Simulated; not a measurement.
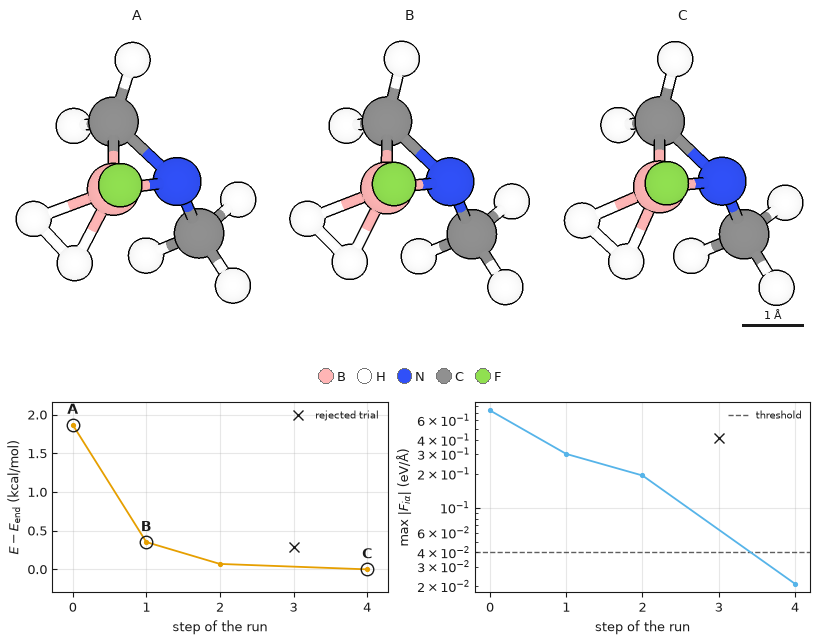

Frames of a constrained relaxation of C2H7BFN, marked on the history of the run. The picture is a ball-and-stick view, seen from a free direction.

The reaction that was planned forms H2–H6, B1–C5 and breaks B1–H2, C5–H6 (atoms numbered from 1 in input order).

The calculation used RKS PBE0-D4/def2-SVP. Settings: held fixed: the distance between atoms 2 (H) and 6 (H), the distance between atoms 1 (B) and 5 (C), the distance between atoms 1 (B) and 2 (H), the distance between atoms 5 (C) and 6 (H), counting from 1; force threshold 0.04 eV/Å; at most 150 steps.

Question: Describe the path.

Answer: An H atom moves most after the best rigid fit: 0.14 Å. Largest moves by element: H 0.14 Å, B 0.05 Å, F 0.04 Å, C 0.02 Å, N 0.02 Å. Near-neighbour distances that change, for instance: C–H 1.082 → 1.099 Å, C–N 1.438 → 1.425 Å, C–H 1.103 → 1.111 Å, B–F 1.366 → 1.358 Å. Bond angles that change, for instance: H–B–N 107.4° → 99.2°, B–C–H 121.6° → 115.9°, H–B–C 120.4° → 115.0°. After 3 accepted moves (4 points after the start) the energy has fallen by 1.87 kcal/mol. The largest force component left free by the constraints goes from 0.74 to 0.021 eV/Å. The line search rejected the trial step at point 3 of the run, counted from 0. From step 0 to 1: an H atom moves most (0.10 Å), energy −1.52 kcal/mol. From step 1 to 4: an H atom moves most (0.08 Å), energy −0.35 kcal/mol.

```csv
step,"E − E(0), kcal/mol","largest force component, eV/Å",note
0,0.00,0.7355,
1,-1.52,0.3016,
2,-1.80,0.1938,
3,-1.58,0.4213,rejected
4,-1.87,0.0211,
```

Timing: the PBE0-D4/def2-SVP run behind this (12 atoms in its input) took 9.5 s (wall time) on 4 threads of Arm Neoverse V1. Launch command: `dft run in.yaml --threads 4 --pin off --events-out ev --progress --plain --max-ram 9574MiB`. The host was shared with other jobs. The program was a development build.
